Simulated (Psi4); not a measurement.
Single-point calculation of SiHF3

SiHF3, computed with B3LYP/pcseg-0, RKS (Psi4 1.11).

The geometry comes from this level: PBE0-D4/def2-TZVP.

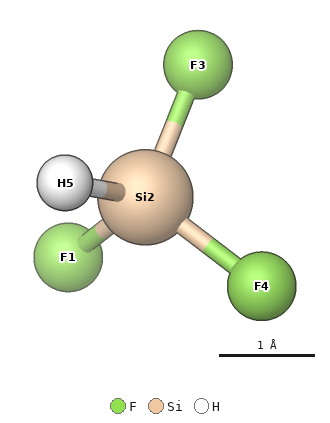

Figure 1. The input geometry (ball-and-stick view, seen at a tilt; atoms are numbered from 1 in the order of the input). Bond lengths as drawn: F–Si 1.57 Å and H–Si 1.46 Å.

Input (f3hsi.py):
```python
import psi4

psi4.set_memory(1600000000)
psi4.set_num_threads(1)
psi4.set_output_file('output.dat', False)

m = psi4.geometry("""
0 1
F     -0.84489655    -0.15533549     2.81814857
Si     0.07691185     0.00321253    -0.00340151
F     -1.12835547     2.42149506    -1.24192801
F     -0.93711519    -2.38729101    -1.44979788
H      2.83345535     0.11791891    -0.12302117
units bohr
symmetry c1
""")

psi4.set_options({
    'basis': 'pcseg-0',
    'puream': True,
    'scf_type': 'pk',
    'dft_radial_points': 99,
    'dft_spherical_points': 590,
})

E, wfn = psi4.energy("b3lyp", molecule=m, return_wfn=True)
print(f'b3lyp energy: {E:.10f} Eh')
```

Machine: 1 thread of Intel Xeon (Granite Rapids), 12 GiB of memory available, shared host.

Launch command:
```bash
python f3hsi.py
```

Log:
```
Psi4 1.11 release

   => Loading Basis Set <=

    Name: PCSEG-0
    Role: ORBITAL
    Keyword: BASIS

         ---------------------------------------------------------
                                   SCF
                              RKS Reference
                        1 Threads,   1525 MiB Core
         ---------------------------------------------------------

  ==> Geometry <==

    Molecular point group: c1
    Full point group: C1

    Geometry (in Bohr), charge = 0, multiplicity = 1:

       Center              X                  Y                   Z               Mass
    ------------   -----------------  -----------------  -----------------  -----------------
         F           -0.260051609579    -0.130997428409     2.792762638130    18.998403162730
         SI           0.661756790421     0.027550591591    -0.028787441870    27.976926534650
         F           -0.543510529579     2.445833121591    -1.267313941870    18.998403162730
         F           -0.352270249579    -2.362952948409    -1.475183811870    18.998403162730
         H            3.418300290421     0.142256971591    -0.148407101870     1.007825032230

  Running in c1 symmetry.

  Rotational constants: A =      0.23792  B =      0.23791  C =      0.13655 [cm^-1]
  Rotational constants: A =   7132.64485  B =   7132.23786  C =   4093.74178 [MHz]
  Nuclear repulsion =  188.407850502799874

  Charge       = 0
  Multiplicity = 1
  Electrons    = 42
  Nalpha       = 21
  Nbeta        = 21

  ==> Algorithm <==

  SCF Algorithm Type is PK.
  DIIS enabled.
  MOM disabled.
  Fractional occupation disabled.
  Guess Type is SAD.
  Energy threshold   = 1.00e-06
  Density threshold  = 1.00e-06
  Integral threshold = 1.00e-12

  ==> Primary Basis <==

  Basis Set: PCSEG-0
    Blend: PCSEG-0
    Number of shells: 24
    Number of basis functions: 42
    Number of Cartesian functions: 42
    Spherical Harmonics?: true
    Max angular momentum: 1

  ==> DFT Potential <==

   => LibXC <=

    Version 7.1.2

   => Composite Functional: B3LYP <=

    B3LYP Hyb-GGA Exchange-Correlation Functional

    Deriv               =              1
    GGA                 =           TRUE
    Meta                =          FALSE

    Exchange Hybrid     =           TRUE
    MP2 Hybrid          =          FALSE

   => Exchange Functionals <=

    0.0800   Slater exchange
    0.7200         Becke 88

   => Exact (HF) Exchange <=

    0.2000               HF

   => Correlation Functionals <=

    0.1900   Vosko, Wilk & Nusair (VWN5_RPA)
    0.8100   Lee, Yang & Parr

   => LibXC Density Thresholds  <==

    XC_HYB_GGA_XC_B3LYP:  1.00E-15

   => Molecular Quadrature <=

    Radial Scheme          =       TREUTLER
    Pruning Scheme         =           NONE
    Nuclear Scheme         =       TREUTLER

    Blocking Scheme        =         OCTREE
    BS radius alpha        =              1
    Pruning alpha          =              1
    Radial Points          =             99
    Spherical Points       =            590
    Total Points           =         280382
    Total Blocks           =           2115
    Max Points             =            256
    Max Functions          =             40
    Weights Tolerance      =       1.00E-15

  ==> Integral Setup <==

  Using in-core PK algorithm.
   Calculation information:
      Number of atoms:                   5
      Number of AO shells:              24
      Number of primitives:             45
      Number of atomic orbitals:        42
      Number of basis functions:        42

      Integral cutoff                 1.00e-12
      Number of threads:                 1

  Performing in-core PK
  Using 816312 doubles for integral storage.
  We computed 39988 shell quartets total.
  Whereas there are 45150 unique shell quartets.

  ==> DiskJK: Disk-Based J/K Matrices <==

    J tasked:                  Yes
    K tasked:                  Yes
    wK tasked:                  No
    Memory [MiB]:              887
    Schwarz Cutoff:          1E-12

  Cached 100.0% of DFT collocation blocks in 0.251 [GiB].

  Minimum eigenvalue in the overlap matrix is 4.4354725630E-02.
  Reciprocal condition number of the overlap matrix is 1.3177967868E-02.
    Using symmetric orthogonalization.

  ==> Pre-Iterations <==

  SCF Guess: Superposition of Atomic Densities via on-the-fly atomic UHF (no occupation information).

   -------------------------
    Irrep   Nso     Nmo
   -------------------------
     A         42      42
   -------------------------
    Total      42      42
   -------------------------

  ==> Iterations <==

                        Total Energy        Delta E     RMS |[F,P]|

   @RKS iter SAD:  -588.20976992619603   -5.88210e+02   0.00000e+00
   @RKS iter   1:  -588.46136349584208   -2.51594e-01   1.46603e-02 ADIIS/DIIS
   @RKS iter   2:  -588.37529012520315    8.60734e-02   1.97227e-02 ADIIS/DIIS
   @RKS iter   3:  -588.57079430736496   -1.95504e-01   4.16557e-04 ADIIS/DIIS
   @RKS iter   4:  -588.57091396458623   -1.19657e-04   8.00665e-05 DIIS
   @RKS iter   5:  -588.57091854630551   -4.58172e-06   5.64213e-06 DIIS
   @RKS iter   6:  -588.57091857660009   -3.02946e-08   1.24225e-06 DIIS
   @RKS iter   7:  -588.57091857760247   -1.00238e-09   7.28189e-07 DIIS
  Energy and wave function converged.

  ==> Post-Iterations <==

   Electrons on quadrature grid:
      Ntotal   =   42.0000054404 ; deviation = 5.440e-06

    Orbital Energies [Eh]
    ---------------------

    Doubly Occupied:

       1A    -66.241098     2A    -24.707575     3A    -24.707303
       4A    -24.707282     5A     -5.364998     6A     -3.805690
       7A     -3.805688     8A     -3.802558     9A     -1.249370
      10A     -1.216634    11A     -1.216599    12A     -0.601123
      13A     -0.523195    14A     -0.516912    15A     -0.516903
      16A     -0.457491    17A     -0.457480    18A     -0.440989
      19A     -0.440964    20A     -0.426918    21A     -0.404226

    Virtual:

      22A      0.033560    23A      0.061927    24A      0.061939
      25A      0.116649    26A      0.232059    27A      0.510177
      28A      0.600710    29A      0.600750    30A      0.712587
      31A      1.348334    32A      1.348344    33A      1.581254
      34A      1.684996    35A      1.685009    36A      1.777059
      37A      1.859674    38A      1.859685    39A      1.964556
      40A      1.966085    41A      1.966093    42A      2.279741

    Final Occupation by Irrep:
              A
    DOCC [    21 ]
    NA   [    21 ]
    NB   [    21 ]

  @RKS Final Energy:  -588.57091857760247

   => Energetics <=

    Nuclear Repulsion Energy =            188.4078505027998744
    One-Electron Energy =               -1192.2655599587342294
    Two-Electron Energy =                 457.8955340173698687
    DFT Exchange-Correlation Energy =     -42.6087431390379834
    Empirical Dispersion Energy =           0.0000000000000000
    VV10 Nonlocal Energy =                  0.0000000000000000
    Total Energy =                       -588.5709185776024697

Computation Completed

Properties will be evaluated at   0.000000,   0.000000,   0.000000 [a0]

Properties computed using the SCF density matrix

 Multipole Moments:

 ------------------------------------------------------------------------------------
     Multipole            Electronic (a.u.)      Nuclear  (a.u.)        Total (a.u.)
 ------------------------------------------------------------------------------------

 L = 1.  Multiply by 2.5417464519 to convert [e a0] to [Debye]
 Dipole X            :         -1.6481512            2.2804039            0.6322527
 Dipole Y            :         -0.0685791            0.0949100            0.0263308
 Dipole Z            :          0.0714381           -0.0990473           -0.0276092
 Magnitude           :                                                    0.6334028

 ------------------------------------------------------------------------------------

	total time  =          3 seconds =       0.05 minutes
```

Standard output:
```
b3lyp energy: -588.5709185776 Eh
```

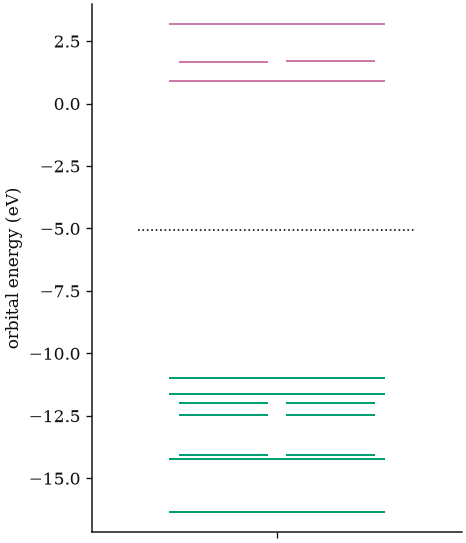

Figure 2. Orbital energies near the frontier; the dotted line parts filled from empty levels, and levels within 0.02 eV of each other stand side by side. Highest filled −11.00 eV, lowest empty 0.91 eV, 11.91 eV apart.

Summary:

- outcome: converged
- total energy: −588.570919 hartree
- basis functions: 42
- HOMO: −11.00 eV
- LUMO: 0.91 eV
- dipole moment: 1.61 D
- wall time: 4.5 s
- peak memory: 0.48 GiB
